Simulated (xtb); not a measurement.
# GFN2-xTB run of C3H4ClF (SMILES C/C(Cl)=C\F)

We compute a geometry optimisation of C3H4ClF. 

Program for the calculation: xtb 6.7.1.

6 further runs of the same task are left out: 5 that didn't finish, 1 set aside as unsound or not needed.

### Step 1. The system as given

The species is C3H4ClF (9 atoms), meant as a singlet with charge 0. As SMILES, `C/C(Cl)=C\F`. The shape comes from a force field and isn't a relaxed structure. The run starts from this shape.

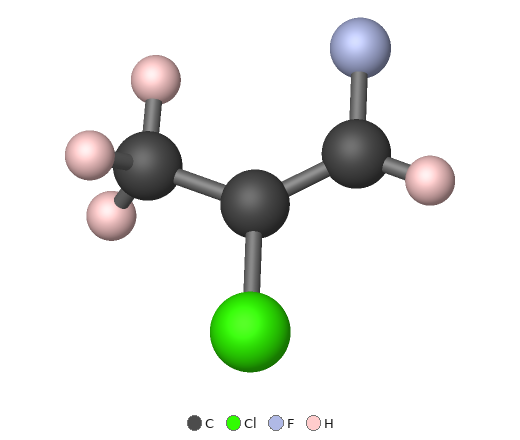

The structure, seen from a chosen angle (carbon dark grey, chlorine green, fluorine light blue, hydrogen pink).

### Step 2. A structure relaxation at GFN2-xTB

File struc.tmol:

```
$coord
     -1.623463713666     -0.825432371237      1.137048209187  c
      0.867006345978      0.101856238117      0.385504129424  c
      3.041892142810      0.035148905918      2.748417675656  cl
      1.674297346418      0.909525183782     -1.922040441357  c
     -0.122454252876      0.970752310220     -3.873371637645  f
     -1.678643716505     -2.668860205809      1.780310982010  h
     -2.982365769884     -0.643451745435     -0.470352832419  h
     -2.401086013950      0.485659614029      2.612357394683  h
      3.392058393703      1.547307750844     -2.430376768881  h
$end
```

Command:

```bash
$ xtb --json --opt --uhf 0 -P 1 -- struc.tmol > struc.out 2> xtb.err
```

Output:

```text
* xtb version 6.7.1
[...]
          :  # basis functions                  30          :
[...]
          :  # electrons                        30          :
[...]
          :  Hamiltonian                  GFN2-xTB          :
[...]
          :  net charge                          0          :
          :  unpaired electrons                  0          :
[...]
   *** convergence criteria satisfied after 13 iterations ***
[...]
   *** GEOMETRY OPTIMIZATION CONVERGED AFTER 7 ITERATIONS ***
[...]
   *** convergence criteria satisfied after 3 iterations ***
[...]
         ::                     SUMMARY                     ::
         :::::::::::::::::::::::::::::::::::::::::::::::::::::
         :: total energy             -17.719874111403 Eh    ::
         :: gradient norm              0.000520301603 Eh/a0 ::
         :: HOMO-LUMO gap              4.660824176477 eV    ::
         ::.................................................::
         :: SCC energy               -17.874174360601 Eh    ::
         :: -> isotropic ES            0.014253173840 Eh    ::
         :: -> anisotropic ES         -0.001263011022 Eh    ::
         :: -> anisotropic XC          0.001371972011 Eh    ::
         :: -> dispersion             -0.004821374343 Eh    ::
         :: repulsion energy           0.154300249199 Eh    ::
         :: add. restraining           0.000000000000 Eh    ::
         :: total charge              -0.000000000000 e     ::
         :::::::::::::::::::::::::::::::::::::::::::::::::::::
[...]
        15        2.0000           -0.4085601             -11.1175 (HOMO)
        16                         -0.2372779              -6.4567 (LUMO)
[...]
     #   Z          covCN         q      C6AA      α(0)
     1   6          3.782    -0.116    22.740     6.793
     2   6          2.852     0.083    26.138     8.379
     3  17          0.991    -0.160   104.176    15.615
     4   6          2.767     0.099    25.793     8.317
     5   9          0.787    -0.208    11.318     3.974
     6   1          0.925     0.076     2.019     2.222
     7   1          0.925     0.078     1.996     2.209
     8   1          0.925     0.076     2.020     2.223
     9   1          0.926     0.071     2.070     2.250
[...]
     #   Z sym  total        # sym  WBO       # sym  WBO       # sym  WBO
 ---------------------------------------------------------------------------
     1   6      3.988 --     2      1.036     7      0.975     6      0.964
                             8      0.964
     2   6      3.919 --     4      1.810     1      1.036     3      0.980
     3  17      1.115 --     2      0.980
     4   6      3.876 --     2      1.810     5      0.973     9      0.957
     5   9      1.105 --     4      0.973
     6   1      0.994 --     1      0.964
     7   1      0.994 --     1      0.975
     8   1      0.994 --     1      0.964
     9   1      0.995 --     4      0.957
 ---------------------------------------------------------------------------
[...]
molecular dipole:
                 x           y           z       tot (Debye)
 q only:       -0.354      -0.143       0.194
   full:       -0.126      -0.111       0.291       0.854
molecular quadrupole (traceless):
[...]
          | TOTAL ENERGY              -17.719874111403 Eh   |
          | GRADIENT NORM               0.000520301603 Eh/α |
          | HOMO-LUMO GAP               4.660824176477 eV   |
           -------------------------------------------------
[...]
```

Standard error:

```text
normal termination of xtb
```

Run time: 0.054 s. Hardware: 1 thread of Arm Neoverse V1, shared host.

Step by step:

| step | energy from the first frame kept (eV) |
| --- | --- |
| 0 | 0.0000 |
| 1 | -0.2767 |
| 2 | -0.3212 |
| 3 | -0.3234 |
| 4 | -0.3238 |
| 5 | -0.3239 |
| 6 | -0.3240 |

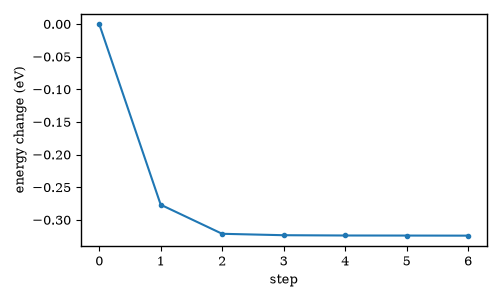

Energy along the run.

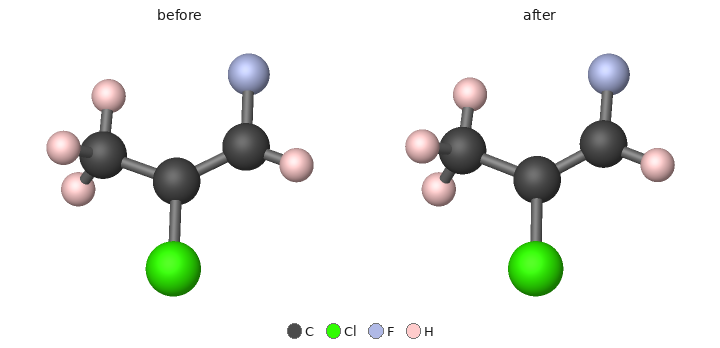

Before and after, at one scale.

After the run. Bond lengths: C1–C2 1.489 Å, C2–Cl3 1.728 Å, C2–C4 1.325 Å, C4–F5 1.345 Å, C1–H6 1.088 Å, C1–H7 1.087 Å, C1–H8 1.089 Å, C4–H9 1.078 Å. Some angles: C1–C2–Cl3 116.0°, C1–C2–C4 126.1°, Cl3–C2–C4 117.9°, C2–C4–F5 121.1°, C2–C1–H6 110.2°, C2–C1–H7 109.8°, C2–C1–H8 110.1°, C2–C4–H9 126.2°, F5–C4–H9 112.7°, H6–C1–H7 109.4°.

### Step 3. Outcome

Level: GFN2-xTB.

```
                      quantity          value
       total energy at the end   -17.71987 Eh
                 dipole moment         0.85 D
                   HOMO energy      -11.12 eV
                   LUMO energy       -6.46 eV
                 HOMO–LUMO gap        4.66 eV
             dispersion energy  -12.66 kJ/mol
mean polarisability (D4 model)     52.0 bohr³
```

What this shows: At the final geometry: Bond lengths: C1–C2 1.489 Å, C2–Cl3 1.728 Å, C2–C4 1.325 Å, C4–F5 1.345 Å, C1–H6 1.088 Å, C1–H7 1.087 Å, C1–H8 1.089 Å, C4–H9 1.078 Å. Some angles: C1–C2–Cl3 116.0°, C1–C2–C4 126.1°, Cl3–C2–C4 117.9°, C2–C4–F5 121.1°, C2–C1–H6 110.2°, C2–C1–H7 109.8°, C2–C1–H8 110.1°, C2–C4–H9 126.2°, F5–C4–H9 112.7°, H6–C1–H7 109.4°. The optimisation took 7 steps and changed the energy by -0.324 eV.
